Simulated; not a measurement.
# Geometry relaxation, with input and output: W

W (slab, 7 atoms in the cell), set up with DFT, PBE, plane waves, PAW.

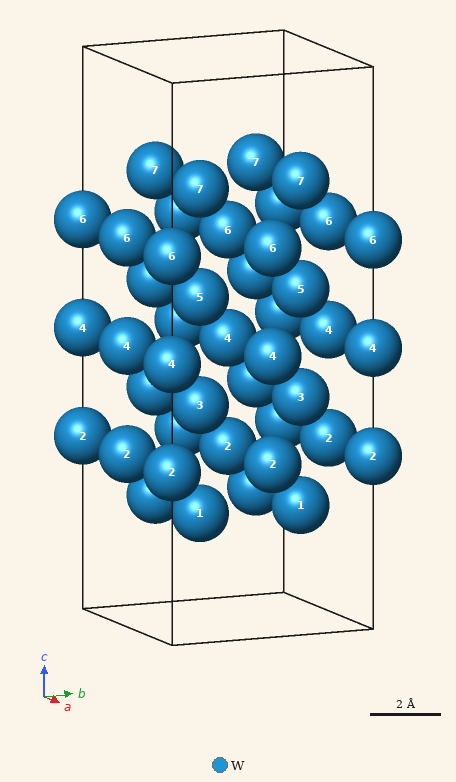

*The structure as given in the input (spheres-only view of the 2 × 2 repeat of the cell, with the vacuum cut short, seen slightly off an axis; atoms are numbered from 1 in the order of the input).*

Input:
```yaml
crystal:
  lattice:
    - [3.1835485389, 0.0, 0.0]
    - [0.0, 3.1835485389, 0.0]
    - [0.0, 0.0, 24.5506456167]
  atoms:
    - { symbol: W, position: [0.5, 0.5, 0.3054909479], spin: 2.0 }
    - { symbol: W, position: [0.0, 0.0, 0.3703272986] }
    - { symbol: W, position: [0.5, 0.5, 0.4351636493] }
    - { symbol: W, position: [0.0, 0.0, 0.5] }
    - { symbol: W, position: [0.5, 0.5, 0.5648363507] }
    - { symbol: W, position: [0.0, 0.0, 0.6296727014] }
    - { symbol: W, position: [0.5, 0.5, 0.6945090521] }
basis:
  ecutwfc: 420
kpoints:
  mp_grid: { grid: [11, 11, 1] }
hamiltonian:
  xc: pbe
scf:
  occupations: { method: gaussian, width: 0.1 }
  max_iter: 60
output:
  forces: true
  eigenvalues: true
relax:
  adjacent_minimum: "off"
  f_tol: 0.02
  max_steps: 60
efield:
  axis: 3
  dipole_correction: true
  ramp_width: 0.04
```

Launched with:
```bash
dft run input.yaml --threads 2 --pin off --max-ram 5632MiB --backend cpu --events-out ev --progress --plain --runs-dir out
```

What the program printed:
```
Error: inconsistent input (magnetization.spin_polarized): false but per-atom `spin:`, `per_species`, `initial_magnetization`, `magnetic_field`, or `spin_locking` is set
```

Outcome:

| quantity | value |
| --- | --- |
| outcome | refused by the program |
| hardware | 2 threads of Arm Neoverse V1, 24 GiB of memory available, shared host |

The input was spoiled on purpose: a moment without spin polarisation (`magnetization` and `crystal.atoms[0].spin`). The program refused the input: “inconsistent input (magnetization.spin_polarized): false but per-atom `spin:`, `per_species`, `initial_magnetization`, `magnetic_field`, or `spin_locking` is set”

Run time: the run behind this (7 atoms in its input) lasted 0.02 s of wall time on 2 threads of Arm Neoverse V1. The machine was shared, so the time is rough. The program was a development build.
